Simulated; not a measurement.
# The band structure of PtSeS

Two layers of PtSeS, with a = 3.588 Å in the plane. These bands were calculated with the PBEsol functional (a plane-wave cutoff of 420 eV and 6 × 6 × 1 k-points). Dots are the computed points. Zero is the top of the valence band.

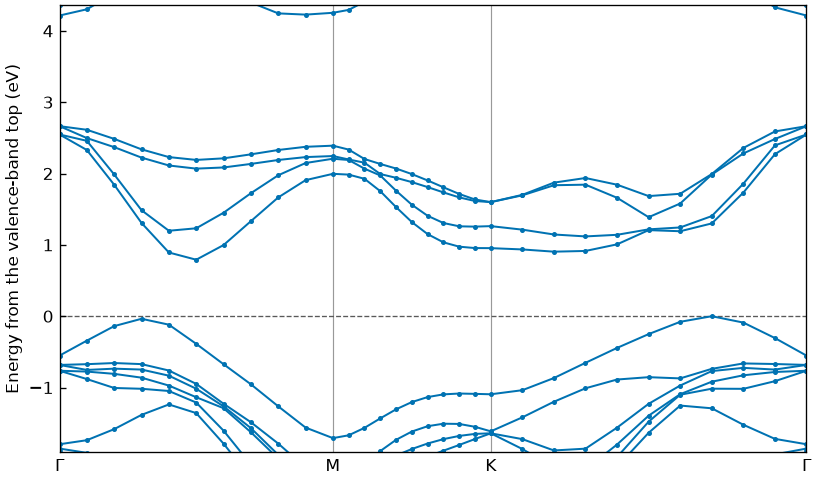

## Read from the plot

1. Where on the path is the highest filled state?
2. Where is the bottom of the conduction band?
3. Is the gap on this path direct, and how large is it?

## Answers

1. Between Γ and K (about 30 % of the way from Γ).
2. Between M and Γ (about 50 % of the way from M).
3. Indirect, 0.79 eV; the smallest vertical gap is 1.01 eV.

Spin–orbit coupling is left out.

Run time: 4.7 s on 8 threads of Arm Neoverse V1, shared host (SCF and bands, PBEsol, PtSeS, 6 atoms, k-mesh 6×6×1, cutoff 420 eV).
